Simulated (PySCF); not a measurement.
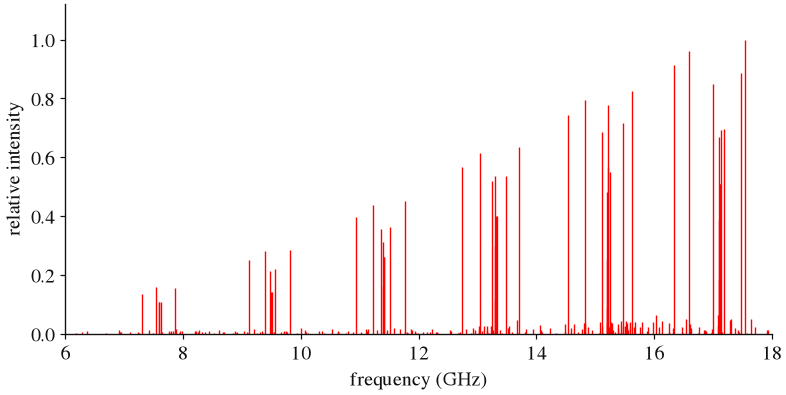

Simulated rotational absorption lines between 6 and 18 GHz at 5 K: rigid rotor with the equilibrium constants and dipole of one optimised conformer (PBE0-D3(BJ)/def2-SVP, PySCF), commonest isotopes; no centrifugal distortion, hyperfine structure, internal rotation or nuclear-spin weights; lines within 1 MHz of each other are summed.

**Which molecule gives this spectrum?**
A. C₄H₁₁GeP, SMILES [PH2][GeH2][CH]1CCC1, singlet
B. C₃H₃BrO₂, SMILES O=C(O)/C=C/Br
C. C₃H₃Br (3-bromopropyne), SMILES C#CCBr

Option A. Rotational constants A, B, C = 4.048, 1.018, 0.8790 GHz, |μa|, |μb|, |μc| = 1.74, 0.45, 0.65 D.

Note: coarse grid, loose stop and no frequency check, small forces are noise and the end may be a saddle.

Cost: 3 timed runs behind this (PBE0-D3(BJ)/def2-SVP geometry optimisation; inputs of 7 to 17 atoms) needed 14 to 66 s of wall time each, on one thread (processor not recorded).
